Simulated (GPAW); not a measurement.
# What passes: one Zr atom in a Na chain

The transmission of one Zr atom in a Na chain, at zero bias (PBE in GPAW, DZP basis). The grey steps count the channels that the perfect lead has open at each energy, the most that could pass. The atoms stand where they were built, without relaxation. Both spins are treated alike.

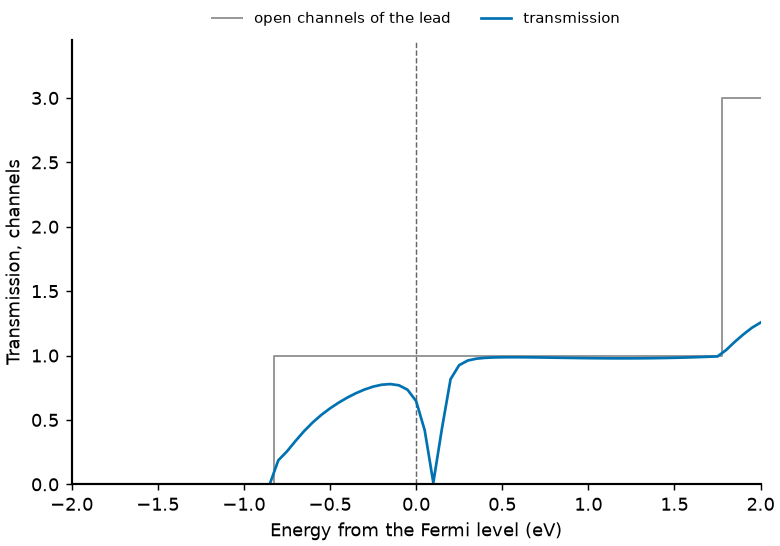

At the Fermi level the lead offers one channel for each spin, of which 0.647 gets through. That makes a conductance of 0.647 G₀ (G₀ = 2e²/h) at low temperature; averaged over the energies that count at 77 K it is 0.630 G₀. From 0.3 to 1.8 eV over 95 % of what the lead offers passes. The leads are straight, evenly spaced chains, which a free chain of such atoms needn't be.

Values given without a source come from calculations.

Cost of the run (GPAW, transmission, PBE, LCAO, Na12Zr, 13 atoms, k-mesh 1×1×2, basis dzp, transverse mesh 1×1): 91 s of wall time on 2 threads of Arm Neoverse V2, shared host.
